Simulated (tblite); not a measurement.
# Geometry relaxation, with input and output: Ge$_{3}$BH$_{9}$ (charge +1) (part 1 of 2)

- system: Ge$_{3}$BH$_{9}$, charge +1, multiplicity 2
- method: GFN2-xTB geometry optimisation, gas phase (tblite 0.8.0)

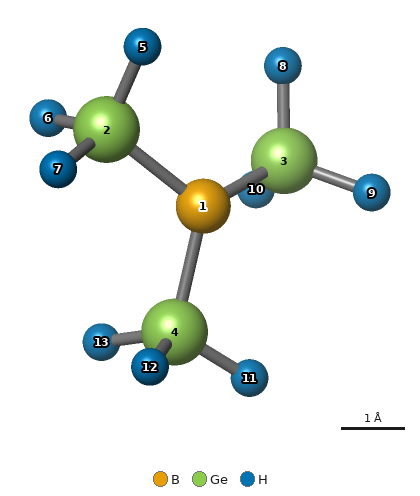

The input geometry (ball-and-stick view, seen at a tilt; atoms are numbered from 1 in the order of the input). Sticks mark near contacts. Bond lengths as drawn: B–Ge 2.02 to 2.07 Å and Ge–H 1.50 to 1.55 Å.

**Summary**

| quantity | value |
| --- | --- |
| outcome | converged |
| total energy | −300.6545 eV |
| hardware | 1 CPU thread, shared host |
| wall time | 1.6 s |
| peak memory | 0.18 GiB |

**Input**
```
{"job": {"kind": "relax", "xc": "GFN2-xTB", "basis": "xTB"}, "charge": 1, "multiplicity": 2}
B     -0.267510     0.718729    -0.268092
Ge     0.826831    -0.764022     0.608176
Ge    -1.972153     1.264620     0.677947
Ge    -0.372129     0.664304    -2.330446
H      1.123067    -0.360955     2.034906
H      0.049868    -2.059426     0.551348
H      2.143980    -0.932778    -0.145050
H     -1.853611     0.940050     2.150216
H     -2.230933     2.739012     0.490740
H     -3.161496     0.463450     0.092682
H     -1.328495     1.724460    -2.803751
H      1.017468     0.897496    -2.916552
H     -0.861810    -0.691710    -2.765192
```

The first line tells a small driver script what to run in tblite; the rest is the geometry in Å.

Launch command:
```bash
OMP_NUM_THREADS=1 python <driver script> task.json out
```

**The program's output**
```
step      E/eV     max force
  0    -300.38729    0.994
  1    -300.42004    0.908
  2    -300.49578    0.502
  3    -300.51078    0.417
  4    -300.53402    0.156
  5    -300.53581    0.149
  6    -300.54399    0.203
  7    -300.54681    0.203
  8    -300.55375    0.222
  9    -300.55937    0.213
 10    -300.56983    0.283
 11    -300.57601    0.306
 12    -300.58822    0.283
 13    -300.59685    0.243
 14    -300.60221    0.141
 15    -300.60408    0.145
 16    -300.60566    0.108
 17    -300.60721    0.097
 18    -300.60888    0.138
 19    -300.61048    0.150
 20    -300.61210    0.139
 21    -300.61404    0.125
 22    -300.61606    0.124
 23    -300.61771    0.095
 24    -300.61908    0.111
 25    -300.62064    0.102
 26    -300.62274    0.127
 27    -300.62554    0.151
 28    -300.62871    0.162
 29    -300.63179    0.203
 30    -300.63468    0.188
 31    -300.63715    0.133
 32    -300.63874    0.089
 33    -300.63951    0.065
 34    -300.63990    0.052
 35    -300.64020    0.053
 36    -300.64050    0.046
 37    -300.64087    0.065
 38    -300.64134    0.069
 39    -300.64188    0.062
 40    -300.64231    0.050
 41    -300.64249    0.022
 42    -300.64255    0.018
 43    -300.64259    0.017
 44    -300.64265    0.023
 45    -300.64275    0.033
 46    -300.64290    0.036
 47    -300.64304    0.028
 48    -300.64312    0.021
 49    -300.64317    0.021
 50    -300.64324    0.024
 51    -300.64335    0.030
 52    -300.64350    0.030
 53    -300.64362    0.028
 54    -300.64368    0.021
 55    -300.64371    0.017
 56    -300.64376    0.018
 57    -300.64385    0.031
 58    -300.64402    0.052
 59    -300.64431    0.081
 60    -300.64477    0.099
 61    -300.64533    0.089
 62    -300.64589    0.050
 63    -300.64634    0.053
 64    -300.64677    0.065
 65    -300.64748    0.085
 66    -300.64866    0.112
 67    -300.64972    0.122
 68    -300.64554    0.256
 69    -300.65083    0.065
 70    -300.65117    0.060
 71    -300.65163    0.035
 72    -300.65176    0.031
 73    -300.65207    0.038
 74    -300.65219    0.036
 75    -300.65239    0.027
 76    -300.65256    0.028
 77    -300.65275    0.041
 78    -300.65292    0.046
 79    -300.65311    0.044
 80    -300.65332    0.036
 81    -300.65351    0.028
 82    -300.65362    0.023
 83    -300.65355    0.055
 84    -300.65374    0.019
 85    -300.65378    0.016
 86    -300.65382    0.012
 87    -300.65383    0.012
 88    -300.65386    0.013
 89    -300.65388    0.016
 90    -300.65391    0.023
 91    -300.65395    0.026
 92    -300.65399    0.022
 93    -300.65404    0.026
 94    -300.65409    0.026
 95    -300.65416    0.028
 96    -300.65422    0.030
 97    -300.65427    0.023
 98    -300.65431    0.018
 99    -300.65435    0.016
100    -300.65438    0.016
101    -300.65442    0.014
102    -300.65444    0.011
103    -300.65446    0.008
```

**Trajectory as extended XYZ (Å, eV, eV/Å), 27 frames, from step=0 to step=103**
```
13
Properties=species:S:1:pos:R:3:forces:R:3 step=0 energy=-300.38729
B    -0.2675    0.7187   -0.2681   -0.5330  -0.7920  -0.2790
Ge    0.8268   -0.7640    0.6082    0.4100   0.2910  -0.1990
Ge   -1.9722    1.2646    0.6779   -0.1900  -0.0120  -0.1010
Ge   -0.3721    0.6643   -2.3304    0.4360   0.2310   0.1360
H     1.1231   -0.3610    2.0349   -0.0280  -0.1650  -0.1220
H     0.0499   -2.0594    0.5513    0.0890   0.2500   0.0350
H     2.1440   -0.9328   -0.1450   -0.2800  -0.0660   0.2300
H    -1.8536    0.9400    2.1502   -0.0990   0.0720  -0.1140
H    -2.2309    2.7390    0.4907   -0.0700  -0.1630   0.0640
H    -3.1615    0.4635    0.0927    0.5400   0.3470   0.2070
H    -1.3285    1.7245   -2.8038    0.0380  -0.0500  -0.0510
H     1.0175    0.8975   -2.9166   -0.3580  -0.0580   0.0900
H    -0.8618   -0.6917   -2.7652    0.0440   0.1150   0.1050
13
Properties=species:S:1:pos:R:3:forces:R:3 step=4 energy=-300.53402
B    -0.3649    0.5952   -0.3018   -0.1090  -0.0540   0.0060
Ge    0.8523   -0.7319    0.5921    0.1220  -0.0190  -0.0570
Ge   -1.9627    1.2718    0.6783    0.0150  -0.0100   0.0160
Ge   -0.3503    0.6832   -2.3129    0.0710  -0.0060  -0.0910
H     1.1206   -0.3826    2.0187    0.0110   0.0490   0.0620
H     0.0709   -2.0072    0.5561   -0.0490  -0.0570   0.0000
H     2.1392   -0.9497   -0.1284    0.0880  -0.0240  -0.0260
H    -1.8725    0.9541    2.1331   -0.0510   0.0300   0.1440
H    -2.2441    2.7211    0.4998   -0.0110   0.0850  -0.0010
H    -3.1097    0.4997    0.1112   -0.0950  -0.0170  -0.0160
H    -1.3151    1.7146   -2.8089   -0.0120   0.0710  -0.0150
H     0.9972    0.8957   -2.9176    0.0310   0.0210  -0.0010
H    -0.8479   -0.6608   -2.7431   -0.0110  -0.0700  -0.0220
13
Properties=species:S:1:pos:R:3:forces:R:3 step=8 energy=-300.55375
B    -0.4244    0.5631   -0.3028    0.0760   0.0890  -0.0040
Ge    0.8924   -0.7439    0.5753   -0.1280  -0.0320   0.0050
Ge   -1.9659    1.2715    0.6922   -0.1150  -0.0080   0.0940
Ge   -0.3318    0.6735   -2.3397   -0.0580  -0.0880   0.1100
H     1.1211   -0.3646    2.0228   -0.0230   0.0500  -0.2150
H     0.0631   -2.0094    0.5549    0.0800   0.0740  -0.0340
H     2.1805   -0.9646   -0.1397    0.0510  -0.0290  -0.0230
H    -1.9031    0.9749    2.1707   -0.1340   0.0960  -0.1390
H    -2.2486    2.7348    0.5063    0.0210  -0.1630   0.0700
H    -3.1327    0.5078    0.1189   -0.0050   0.1010   0.1490
H    -1.3087    1.7345   -2.8069    0.1350  -0.0900   0.1150
H     1.0164    0.9034   -2.9246    0.0510  -0.0210  -0.0460
H    -0.8452   -0.6776   -2.7505    0.0500   0.0200  -0.0810
13
Properties=species:S:1:pos:R:3:forces:R:3 step=12 energy=-300.58822
B    -0.4430    0.5807   -0.2982    0.0760  -0.0960  -0.0110
Ge    0.9025   -0.7595    0.5482    0.0080   0.1960  -0.2040
Ge   -1.9905    1.2621    0.7185    0.1800  -0.0720  -0.1550
Ge   -0.3127    0.6398   -2.3322    0.1530   0.0020   0.0750
H     1.1152   -0.3287    1.9688    0.0270   0.0620   0.0210
H     0.0723   -2.0060    0.5421   -0.0220  -0.1000  -0.0380
H     2.2132   -0.9806   -0.1512   -0.1570   0.0220   0.0200
H    -1.9677    1.0166    2.1773   -0.0540  -0.0330   0.2420
H    -2.2460    2.7094    0.5308   -0.0230   0.1660  -0.0120
H    -3.1670    0.5369    0.1666   -0.1630  -0.0550   0.0090
H    -1.2674    1.7266   -2.7697    0.0390  -0.0390   0.0400
H     1.0345    0.8988   -2.9372   -0.1130  -0.0840   0.0610
H    -0.8302   -0.6929   -2.7868    0.0520   0.0290  -0.0470
13
Properties=species:S:1:pos:R:3:forces:R:3 step=16 energy=-300.60566
B    -0.4406    0.5716   -0.2978   -0.0420  -0.0390   0.0280
Ge    0.8993   -0.7442    0.5177   -0.0340  -0.0360   0.0770
Ge   -1.9872    1.2528    0.7191   -0.0730   0.0410   0.0670
Ge   -0.2926    0.6243   -2.3181   -0.0410   0.0140  -0.0200
H     1.1162   -0.3052    1.9413    0.0210   0.0310  -0.0280
H     0.0794   -2.0098    0.5298    0.0420   0.0330  -0.0360
H     2.2080   -0.9848   -0.1573   -0.0330   0.0190  -0.0710
H    -2.0030    1.0315    2.2006    0.0180  -0.0200  -0.0320
H    -2.2461    2.7136    0.5403    0.0320  -0.0010  -0.0200
H    -3.1985    0.5456    0.1918   -0.0120  -0.0010   0.0160
H    -1.2421    1.7156   -2.7466   -0.0010   0.0050   0.0100
H     1.0340    0.8845   -2.9361    0.0860  -0.0440   0.0180
H    -0.8139   -0.6923   -2.8080    0.0370  -0.0030  -0.0090
13
Properties=species:S:1:pos:R:3:forces:R:3 step=20 energy=-300.61210
B    -0.4623    0.5475   -0.2910   -0.1130   0.0780   0.0190
Ge    0.8992   -0.7432    0.5139    0.0270   0.0230  -0.0490
Ge   -2.0081    1.2564    0.7357    0.0580  -0.0410  -0.0660
Ge   -0.2846    0.6184   -2.3192    0.0490  -0.0180   0.0480
H     1.1247   -0.2796    1.9223    0.0390   0.0060   0.0450
H     0.0921   -2.0079    0.5132   -0.0120  -0.0630   0.0180
H     2.1989   -0.9830   -0.1826   -0.0490   0.0390  -0.0350
H    -2.0220    1.0368    2.2160    0.0290  -0.0130  -0.0250
H    -2.2374    2.7205    0.5399    0.0220  -0.0260  -0.0120
H    -3.2232    0.5531    0.2128   -0.0230   0.0200   0.0160
H    -1.2282    1.7168   -2.7328   -0.0060   0.0270  -0.0330
H     1.0578    0.8639   -2.9270   -0.0240  -0.0240   0.0830
H    -0.7938   -0.6965   -2.8243    0.0030  -0.0070  -0.0090
13
Properties=species:S:1:pos:R:3:forces:R:3 step=24 energy=-300.61908
B    -0.4900    0.5478   -0.2814    0.0510  -0.0380  -0.0910
Ge    0.8865   -0.7344    0.5125   -0.0260  -0.0120  -0.0050
Ge   -2.0204    1.2545    0.7356   -0.0580  -0.0010   0.0200
Ge   -0.2781    0.6148   -2.3032   -0.0470  -0.0240  -0.0170
H     1.1459   -0.2602    1.9165    0.0090  -0.0430  -0.0200
H     0.1060   -2.0201    0.5020   -0.0080   0.0060   0.0660
H     2.1620   -0.9618   -0.2210    0.0550   0.0430  -0.0570
H    -2.0156    1.0268    2.2123    0.0110   0.0150   0.0150
H    -2.2198    2.7198    0.5304   -0.0170  -0.0040   0.0130
H    -3.2469    0.5603    0.2313   -0.0290   0.0330   0.0010
H    -1.2190    1.7185   -2.7316    0.0670  -0.0270  -0.0270
H     1.0757    0.8335   -2.8894    0.0120   0.0390   0.0720
H    -0.7734   -0.6964   -2.8369   -0.0210   0.0120   0.0310
13
Properties=species:S:1:pos:R:3:forces:R:3 step=28 energy=-300.62871
B    -0.5387    0.5245   -0.2999    0.0200  -0.0410   0.1560
Ge    0.8804   -0.7301    0.4926    0.0720  -0.0390   0.0040
Ge   -2.0534    1.2460    0.7442    0.0810   0.0040   0.0380
Ge   -0.2725    0.5944   -2.2930    0.0310   0.0730  -0.0430
H     1.1790   -0.2444    1.8939   -0.0230  -0.0630  -0.1290
H     0.1207   -2.0352    0.5154    0.0480   0.0710   0.0520
H     2.1441   -0.9193   -0.2985   -0.1090   0.0420   0.0580
H    -2.0200    1.0320    2.2249    0.0050   0.0160  -0.0360
H    -2.2046    2.7168    0.5285   -0.0160  -0.0080   0.0200
H    -3.3049    0.5923    0.2663   -0.0870  -0.0100  -0.0190
H    -1.1715    1.7172   -2.7408    0.0160   0.0110  -0.0790
H     1.1085    0.8101   -2.8070    0.0240   0.0300   0.0230
H    -0.7539   -0.7010   -2.8497   -0.0610  -0.0880  -0.0460
13
Properties=species:S:1:pos:R:3:forces:R:3 step=32 energy=-300.63874
B    -0.5785    0.4926   -0.2889    0.0100  -0.0100   0.0570
Ge    0.8788   -0.7299    0.4709   -0.0660   0.0330  -0.0490
Ge   -2.0802    1.2362    0.7525   -0.0580  -0.0140  -0.0600
Ge   -0.2646    0.5811   -2.2879   -0.0180  -0.0460   0.0020
H     1.2104   -0.2415    1.8490    0.0200   0.0150   0.0350
H     0.1467   -2.0385    0.5409    0.0240  -0.0410   0.0210
H     2.1038   -0.8669   -0.3680    0.0400  -0.0360  -0.0050
H    -2.0202    1.0379    2.2315   -0.0080   0.0000   0.0190
H    -2.1919    2.7106    0.5306   -0.0110  -0.0100   0.0220
H    -3.3726    0.6266    0.3006    0.0520   0.0350   0.0290
H    -1.1215    1.7190   -2.7693   -0.0180   0.0310  -0.0610
H     1.1471    0.7917   -2.7164    0.0210   0.0030  -0.0120
H    -0.7442   -0.7156   -2.8686    0.0110   0.0420   0.0030
13
Properties=species:S:1:pos:R:3:forces:R:3 step=36 energy=-300.64050
B    -0.5830    0.4871   -0.2811   -0.0060   0.0160  -0.0230
Ge    0.8754   -0.7276    0.4622    0.0360  -0.0220   0.0180
Ge   -2.0868    1.2348    0.7508    0.0140   0.0130   0.0190
Ge   -0.2647    0.5783   -2.2881    0.0040   0.0450   0.0050
H     1.2148   -0.2397    1.8437    0.0060   0.0070  -0.0200
H     0.1540   -2.0434    0.5478    0.0310  -0.0170   0.0060
H     2.1071   -0.8692   -0.3728   -0.0170  -0.0290   0.0210
H    -2.0252    1.0416    2.2330   -0.0020  -0.0060  -0.0100
H    -2.1941    2.7083    0.5360   -0.0120   0.0210   0.0060
H    -3.3781    0.6347    0.3079   -0.0370  -0.0090  -0.0070
H    -1.1155    1.7213   -2.7805    0.0020  -0.0080  -0.0220
H     1.1524    0.7916   -2.7098   -0.0210  -0.0130   0.0100
H    -0.7433   -0.7145   -2.8722    0.0020   0.0030  -0.0040
13
Properties=species:S:1:pos:R:3:forces:R:3 step=40 energy=-300.64231
B    -0.5913    0.4839   -0.2789   -0.0030   0.0110  -0.0150
Ge    0.8776   -0.7320    0.4580   -0.0040  -0.0340   0.0070
Ge   -2.0962    1.2381    0.7526   -0.0050  -0.0140  -0.0480
Ge   -0.2674    0.5884   -2.2880    0.0030  -0.0430  -0.0030
H     1.2257   -0.2337    1.8337    0.0020   0.0160  -0.0160
H     0.1767   -2.0590    0.5608    0.0140   0.0130   0.0040
H     2.1083   -0.8831   -0.3760   -0.0140  -0.0040   0.0050
H    -2.0298    1.0418    2.2324    0.0010  -0.0120   0.0280
H    -2.2012    2.7136    0.5452   -0.0060   0.0080   0.0010
H    -3.3958    0.6436    0.3154    0.0160   0.0110   0.0040
H    -1.1085    1.7238   -2.8075   -0.0110   0.0180   0.0060
H     1.1552    0.7862   -2.6953   -0.0010   0.0020   0.0060
H    -0.7403   -0.7085   -2.8756    0.0090   0.0270   0.0230
13
Properties=species:S:1:pos:R:3:forces:R:3 step=44 energy=-300.64265
B    -0.5933    0.4841   -0.2806    0.0010  -0.0080   0.0030
Ge    0.8760   -0.7343    0.4573    0.0030   0.0070  -0.0070
Ge   -2.0981    1.2375    0.7503    0.0110   0.0050   0.0130
Ge   -0.2667    0.5866   -2.2869    0.0070   0.0210  -0.0030
H     1.2285   -0.2287    1.8285    0.0000   0.0140  -0.0060
H     0.1814   -2.0613    0.5626   -0.0070  -0.0150   0.0120
H     2.1046   -0.8839   -0.3791   -0.0060  -0.0040  -0.0010
H    -2.0310    1.0403    2.2331    0.0020  -0.0070  -0.0160
H    -2.2018    2.7141    0.5464   -0.0040   0.0000   0.0010
H    -3.3992    0.6467    0.3183   -0.0040  -0.0020  -0.0090
H    -1.1062    1.7246   -2.8078    0.0010   0.0010   0.0110
H     1.1568    0.7839   -2.6899    0.0030   0.0040   0.0020
H    -0.7379   -0.7064   -2.8751   -0.0090  -0.0180   0.0010
```

Hardware used: one thread of Arm Neoverse V1. The machine was shared with other jobs.
